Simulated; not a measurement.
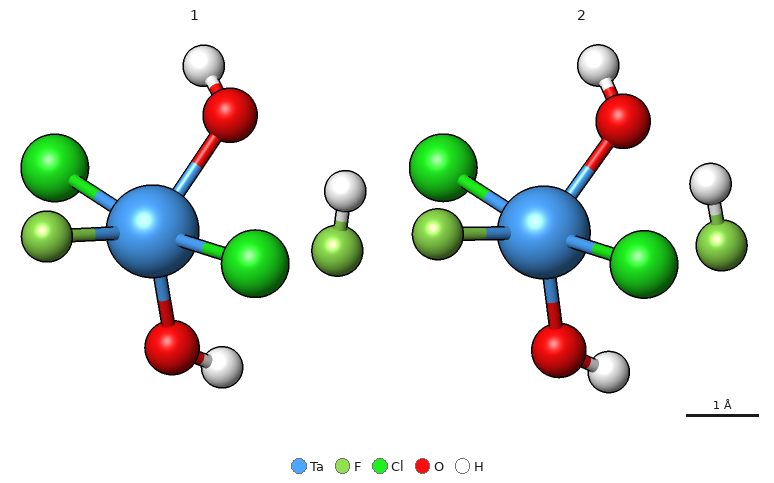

Two geometries of TaH3O2Cl2F2, drawn at one scale. One is the start of a relaxation, the other its converged end. Style: ball-and-stick. Shown at a tilt.

These are results of an electronic-structure code, RKS B3LYP/def2-SVP, not measurements. Settings: no spin polarisation; force threshold 0.03 eV/Å; at most 50 steps.

Q: Which geometry has the lower energy?

A: Structure 2 is the relaxed one. The run was meant to prepare an end point of a later path (reaction) calculation, from a guessed geometry; whether the relaxed structure still is that end point isn't judged here. The energy falls by 2.12 kcal/mol in 7 geometry steps. Largest force component: 0.95 eV/Å at the start, 0.024 eV/Å at the end. The atom that moves furthest after the best rigid fit is an H atom (0.33 Å). Largest moves by element: H 0.33 Å, O 0.16 Å, F 0.14 Å, Ta 0.07 Å, Cl 0.03 Å. Among the contacts that change: H–Ta 3.074 → 2.728 Å, F–Ta 3.130 → 2.961 Å, O–Ta 1.985 → 1.953 Å, F–H 0.930 → 0.948 Å. Among the angles between lasting bonds that change: Ta–O–H 117.6° → 121.7°, Cl–Ta–F 89.8° → 87.8°. Cost: 37 s on 4 threads of Arm Neoverse V1, with other jobs on the host, peak memory 0.44 GiB.

Limits of the set-up: the start holds two separate molecules, 2.2 Å apart at their closest, whose relative position is a soft coordinate and is computed without a dispersion correction.
